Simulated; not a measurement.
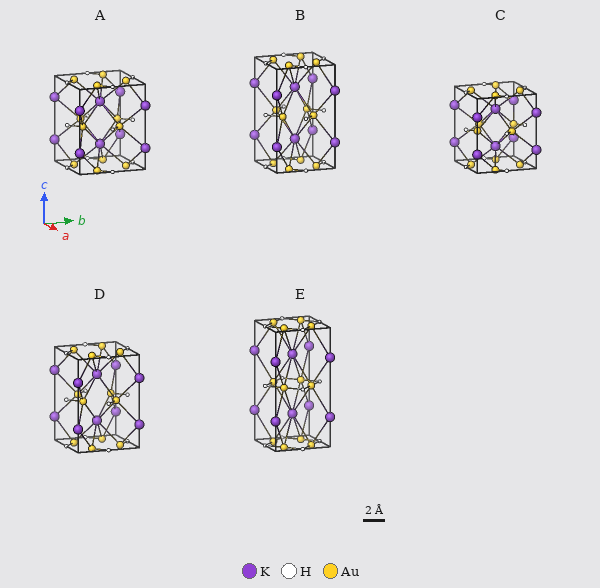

5 geometries from one relaxation of a crystal of KHAu$_{2}$ (a generated structure, set up in I4/mcm), in shuffled order. A ball-and-stick model of the conventional cell (2 times the calculation's cell), seen slightly off an axis. Lengths and directions refer to the drawn axes.

Method: DFT, PAW plane waves, PBE. Set-up: plane-wave cutoff 420 eV; k-point mesh 4 × 4 × 4; occupations fermi dirac; smearing width 0.1 eV; no spin polarisation; cell and atoms relaxed; at most 40 steps.

**Put them in the order of the run, from the start to the converged end.**

C, A, D, B, E. They are steps 0, 3, 8, 13, 24, at +18.000 eV per cell of the calculation, +2.022 eV per cell of the calculation, +1.579 eV per cell of the calculation, +0.667 eV per cell of the calculation relative to the last. The largest moves relative to the cell, 0.86 Å, are those of Au atoms. K and H stay in place. Cell: a = b 6.041 → 5.578 Å (−7.7 %), c 7.256 → 11.628 Å (+60.3 %). Volume +36.6 %. Near-neighbour distances that change, for instance: Au–Au 2.406 → 3.945 Å, Au–H 3.069 → 1.972 Å, Au–H 1.203 → 1.972 Å, Au–K 2.953 → 3.513 Å. New near contacts form: Au–H (3.07 → 1.97 Å). Near contacts open: Au–Au (2.41 → 3.94 Å). Bond angles that change, for instance: K–Au–K 143.2° → 180.0°, K–Au–K 75.8° → 111.7°, K–Au–K 92.6° → 68.3°. The space group (tolerance 0.01 Å) goes from I4/mcm (No. 140) to P4/mmm (No. 123). The energy falls by 18.000 eV per cell of the calculation in 20 accepted moves (24 points after the start). Largest force component: 16 eV/Å at the start, 0.00026 eV/Å at the end. Pressure: 58.85 GPa at the start and −0.01 GPa at the end. The line search rejected the trial step at point 16 of the run, counted from 0. At 3 points the geometry stayed and the basis and grid were re-selected for the new cell (energy shift of 0.266 eV per cell of the calculation at most each time).

Timing: the run behind this (8 atoms in its input) took 3.3 min (wall time) on one thread of Arm Neoverse V1, with a peak memory of 0.5 GiB. The command was `dft run input.yaml --threads 1 --pin off --max-ram 2560MiB --backend cpu --events-out ev --progress --plain --runs-dir out`. The host was shared, and the program was a development build.
